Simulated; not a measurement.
**AlBrF₂H₂O: density, localisation and related maps**

```yaml
atoms:
  - { symbol: Al, position_ang: [0.0632, 0.5710, 0.0066] }
  - { symbol: O, position_ang: [-0.0206, 0.0157, 1.8986] }
  - { symbol: H, position_ang: [-0.8803, -0.4350, 2.0407] }
  - { symbol: F, position_ang: [1.4256, -0.1675, -0.6239] }
  - { symbol: F, position_ang: [-1.4335, -0.0986, -0.3794] }
  - { symbol: Br, position_ang: [0.1477, 2.8230, 0.3796] }
  - { symbol: H, position_ang: [-0.0309, 0.8302, 2.4479] }
```

Computed with RKS PBE-D4/def2-SVP.

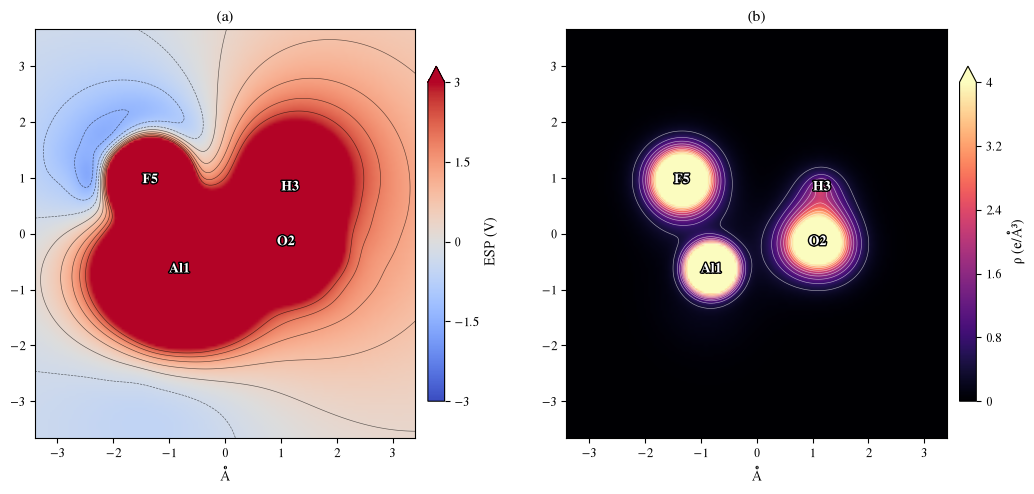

Figure 1. (a) electrostatic potential; (b) total electron density on the plane of atoms O2, Al1 and F5.

### What do the fields say about this system?

- Atoms in the plane: Al, O, H and F.
- Al–F (1.68 Å): the density is about 0.76 e/Å³ at the midpoint.
- Al–O (1.97 Å): ρ at the midpoint is about 0.45 e/Å³.
- O–H (0.98 Å): ρ is about 3.6 e/Å³ halfway.
- In this plane, outside the dense part of the molecule, the potential is most negative (−1.6 V) near F5.

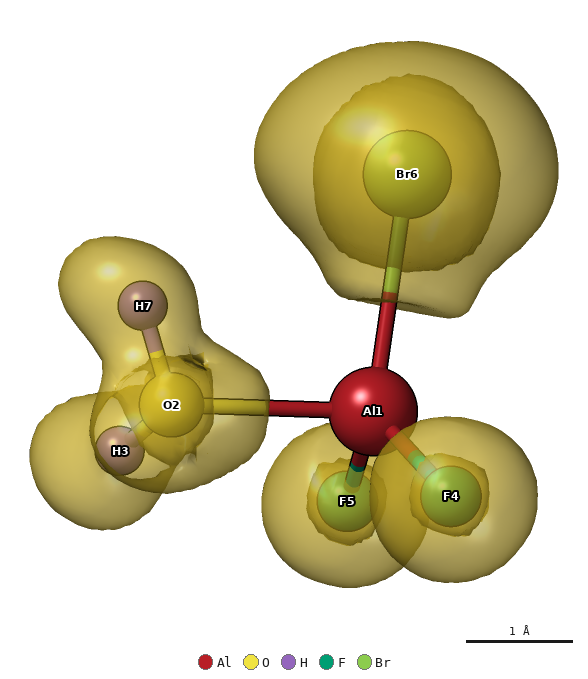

Figure 2. Isosurface of the ELF at 0.75 (yellow), seen across its widest extent. Only the valence region is drawn (cores and ρ < 0.01 e/Å³ removed).

### Identify the bonds, lone pairs and shells in this picture.

At this value the surface marks out one region on Br in which the atom's valence shell and bonds are merged, two regions wrapped around F (the valence shell of each) and one joined region spread over several atoms (H, O), in which their bonds and any lone pairs are merged. Along the contacts the grid gives the following. Al–F (1.67 Å): the ELF peaks at about 0.85 in the valence shell of F, 0.5 Å from its nucleus, and is about 0.25 at the midpoint. Al–O (1.97 Å): the ELF peaks at about 0.90 in the valence shell of O, 0.7 Å from its nucleus, and is about 0.50 at the midpoint.

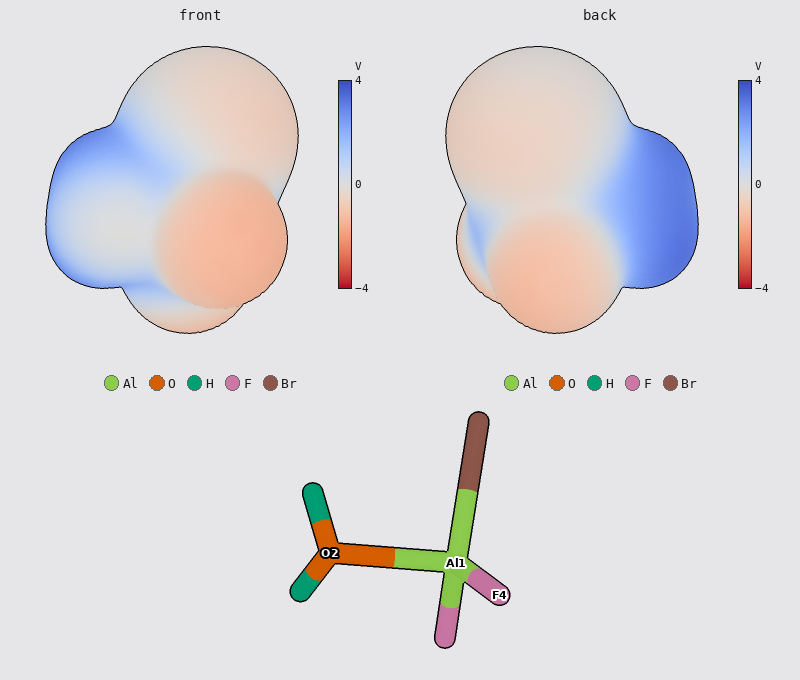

Figure 3. The molecular electrostatic potential painted on the density surface at 0.001 e/bohr³, seen from the front and from behind; the colour scale runs from red (negative) to blue (positive). The bare structure is drawn below in the same view.

### Where is the surface potential most negative and most positive?

The most negative region (about −1.4 V) lies over F4, the most positive (about +3.2 V) over H3.

Run time: the PBE-D4/def2-SVP relaxation behind this (7 atoms in its input) took 34 s of wall time on 2 threads of Arm Neoverse V1, with a peak memory of 0.15 GiB. The command was `dft run input.yaml --threads 2 --pin off --max-ram 3072MiB --backend cpu --events-out ev --progress --plain --runs-dir out`. The host was shared, and the program was a development build.
